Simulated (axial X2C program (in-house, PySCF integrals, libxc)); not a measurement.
# Relativistic diatomic calculation for DbLi⁻

System: DbLi⁻, single determinant with M_S = 5/2 and |Λ| = 2.
Method: PBE0, spin-free X2C-1e, Db dyall-acv3z, Li dyall-av3z (cores contracted) (axial X2C program (in-house, PySCF integrals, libxc)).

## Input file
```
{"zs": [105, 3], "q": -1, "bas": ["dyall-acv3z", "dyall-av3z"], "levels": ["PBE0", "HF", "BP86"], "cc": true, "r0": 2.82, "thr": -1.0, "nmax": 90, "npts": 10, "nst": 2, "ntry": 6}
```

The line is the task of a batch: nuclear charges, charge, bases, the levels to run, a first guess of the distance and further settings. This report covers PBE0 without spin-orbit coupling. The log is that of the reference distance 2.867 Å.

The run was one of a batch that the task file lists, launched with:
```bash
python <driver script> task.json out
```

## Output
```
spin-free X2C-1e  PBE0
basis functions 282  fitting functions 1218  grid points 5085
iter        total energy     max residual
   1     -39525.232354444     1.62e+02
   2     -39526.608432583     1.36e+02
   3     -39527.410940764     1.10e+02
   4     -39527.930066110     8.45e+01
   5     -39528.481207045     6.33e+01
   6     -39528.864087460     3.41e+01
   7     -39529.085740772     1.52e+01
   8     -39529.136254728     7.26e+00
   9     -39529.161317821     9.76e+00
  10     -39529.176267400     1.38e+01
  11     -39529.196708594     1.09e+01
  12     -39529.213602101     5.31e+00
  13     -39529.224870869     2.67e+00
  14     -39529.232664811     1.58e+00
  15     -39529.237910679     2.71e+00
  16     -39529.242138620     3.36e+00
  17     -39529.246624163     3.20e+00
  18     -39529.249808344     2.35e+00
  19     -39529.252828423     1.43e+00
  20     -39529.256253848     1.01e+00
  21     -39529.257814933     7.09e-01
  22     -39529.259506859     1.07e+00
  23     -39529.260995752     1.41e+00
  24     -39529.261899007     1.18e+00
  25     -39529.262980935     5.73e-01
  26     -39529.263849736     4.04e-01
  27     -39529.264405457     4.39e-01
  28     -39529.264925033     3.31e-01
  29     -39529.265443474     6.46e-01
  30     -39529.265949442     6.73e-01
  31     -39529.266605038     5.86e-01
  32     -39529.267413975     3.53e-01
  33     -39529.268125175     4.78e-01
  34     -39529.268902210     3.97e-01
  35     -39529.269155988     1.05e-01
  36     -39529.269298175     8.51e-02
  37     -39529.269359482     1.46e-01
  38     -39529.269398868     1.41e-01
  39     -39529.269424930     6.44e-02
  40     -39529.269444902     5.62e-02
  41     -39529.269460771     6.16e-02
  42     -39529.269473660     2.26e-02
  43     -39529.269482528     4.39e-02
  44     -39529.269487443     2.66e-02
  45     -39529.269490719     2.97e-02
  46     -39529.269492744     1.52e-02
  47     -39529.269493681     1.20e-02
  48     -39529.269494147     7.96e-03
  49     -39529.269494390     4.67e-03
  50     -39529.269494536     6.29e-03
  51     -39529.269494599     5.03e-03
  52     -39529.269494637     3.04e-03
  53     -39529.269494658     1.75e-03
  54     -39529.269494665     1.55e-03
  55     -39529.269494669     7.55e-04
  56     -39529.269494671     7.84e-04
  57     -39529.269494672     4.37e-04
  58     -39529.269494673     4.78e-04
  59     -39529.269494673     3.64e-04
  60     -39529.269494674     2.15e-04
  61     -39529.269494674     2.59e-04
  62     -39529.269494674     1.02e-04
  63     -39529.269494674     1.07e-04
  64     -39529.269494674     7.65e-05
  65     -39529.269494674     7.03e-05
  66     -39529.269494674     5.62e-05
  67     -39529.269494674     3.39e-05
  68     -39529.269494674     1.89e-05
converged
one-electron -53520.79596389  Coulomb 14563.90890119  exact exchange -154.69275688  xc functional -475.83087546  nuclear repulsion 58.14120036
```

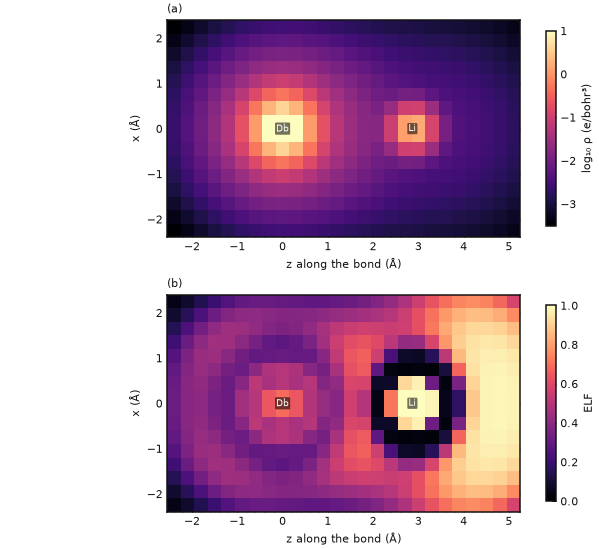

*(a) electron density on a logarithmic scale; (b) electron localisation function, in a plane that holds the axis, at 2.87 Å, on points 0.3 Å apart (one half computed, the other mirrored); the structure near the nuclei is finer than these points.*

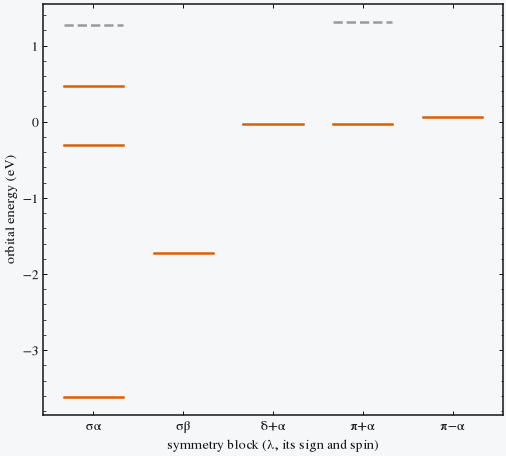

*Orbital energies near the frontier at 2.87 Å, filled (solid) and empty (dashed); a label such as π−α means λ = −1 and α spin.*

The highest filled orbital (σα; 32 % Li s, 25 % Db d) lies at 0.47 eV, the lowest empty one (σα; 74 % Li p, 17 % Li s) at 1.27 eV. A filled level above zero is held only by the finite basis .

## What the run reported

- outcome: not converged in a step after the SCF shown
- largest ⟨S²⟩ along the curve: 8.76
- hardware: 1 thread of Arm Neoverse V1, 24 GiB of memory available, shared host
- wall time: 14 s
- peak memory: 0.57 GiB

## What went wrong

The SCF whose log is shown converged, but a later step did not. The run therefore gave no full result.
